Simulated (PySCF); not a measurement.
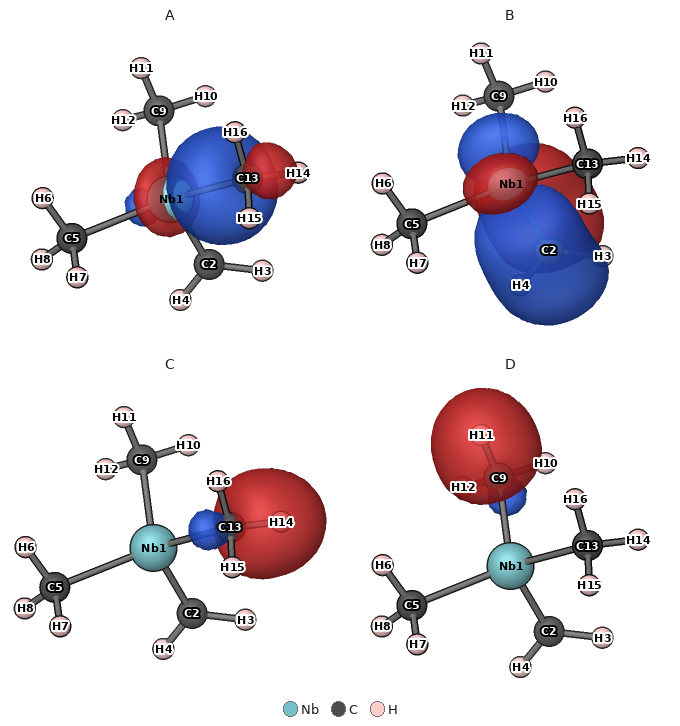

Nb(CH2)Me3 (C4H11Nb). Pipek–Mezey orbitals, occupied; each surface holds about 85 % of the orbital's density. Energies are diagonal elements of the Fock matrix.

PySCF calculation, PBE0/def2-SVPD, gas phase; geometry: GFN2-xTB. Core potentials replace the inner electrons of Nb; spin–orbit coupling isn't included. This is a single-reference result, which may miss multireference character in this system. No frequency check shows the geometry to be a minimum. GFN2-xTB bond lengths at metals and heavier atoms can be off by up to 0.1 Å and shapes distorted, which carries into these values.

Input

```python
import numpy as np
from pyscf import gto, scf, dft, lo
from pyscf.data.elements import chemcore

def solve(mol, dm0=None, hcore=None):
    mf = (dft.UKS if mol.spin else dft.RKS)(mol, xc='pbe0')
    mf.grids.level = 3
    mf = mf.density_fit(auxbasis='def2-universal-jkfit')
    mf.conv_tol, mf.max_cycle = 1e-8, 80
    if hcore is not None:
        mf.get_hcore = lambda *args: hcore
    mf.kernel(dm0)
    if not mf.converged:
        mf = mf.newton().run(mf.mo_coeff, mf.mo_occ, max_cycle=30)
    assert mf.converged, 'SCF not converged'
    return mf

mol = gto.M(atom='''
Nb    -0.00387    -0.04576    -0.00037
C      0.00507     0.36008    -1.95361
H      0.90639     0.46029    -2.56873
H     -0.89082     0.49891    -2.56940
C     -1.96693    -1.01342     0.47294
H     -2.14127    -0.97780     1.55893
H     -1.97721    -2.07209     0.17731
H     -2.83089    -0.53382    -0.01051
C      0.10249     2.05719     0.82423
H      0.96605     2.62056     0.45553
H      0.18283     2.00384     1.92181
H     -0.79169     2.64349     0.58520
C      1.87676    -1.17357     0.45580
H      2.77203    -0.77480    -0.04342
H      1.79214    -2.23236     0.17287
H      2.06697    -1.14154     1.53949
''', basis='def2-svpd', ecp={'Nb': 'def2-svpd'}, charge=0, spin=0, verbose=4)
mf = solve(mol)
occ_all = mf.mo_coeff[:, mf.mo_occ > 0]
occ = occ_all[:, chemcore(mol):]
pm = lo.PM(mol, occ, pop_method='meta_lowdin')
loc = pm.kernel()
for _ in range(5):
    new, stable = pm.stability_jacobi(return_status=True)
    if stable:
        break
    loc = pm.kernel(new)
fock, s = mf.get_fock(), mf.get_ovlp()
ortho = lo.orth_ao(mol, 'meta_lowdin')
labels = mol.ao_labels(fmt=None)
vir = loc[:, :0]
both = np.hstack([loc, vir])
p = (ortho.T @ s @ both) ** 2
pop = np.array([p[[l[0] == a for l in labels]].sum(0) for a in range(mol.natm)])
spd = np.array([[p[[l[0] == a and l[2][-1] == k for l in labels]].sum(0) for k in 'spd'] for a in range(mol.natm)])
eps = np.einsum('pi,pq,qi->i', both, fock, both)
for i in np.argsort(eps):
    top = np.argsort(-pop[:, i])[:3]
    print('%3d %s %9.4f Eh ' % (i + 1, 'occ' if i < loc.shape[1] else 'vir', eps[i]), '  '.join('%s%d %.3f' % (mol.atom_symbol(a), a + 1, pop[a, i]) for a in top))
np.savez('result.npz', c=both, nocc=loc.shape[1], pop=pop, spd=spd, eps=eps, e=mf.e_tot)
```

Launched as:

```sh
OMP_NUM_THREADS=1 python input.py
```

The run took 79 s on 1 thread of Intel(R) Xeon(R) Processor @ 2.50GHz (Skylake/Cascade Lake) (shared host), peak memory 0.8 GiB.

### Name the orbitals, with their atomic make-up and energies.

By panel:
- A: σ bond C13–Nb1 (C13 72 %, Nb1 27 %; −10.9 eV)
- B: π bond C2–Nb1 (C2 68 %, Nb1 26 %; −6.3 eV)
- C: σ bond C13–H14 (C13 56 %, H14 44 %; −13.3 eV)
- D: σ bond C9–H11 (C9 54 %, H11 45 %; −13.1 eV)
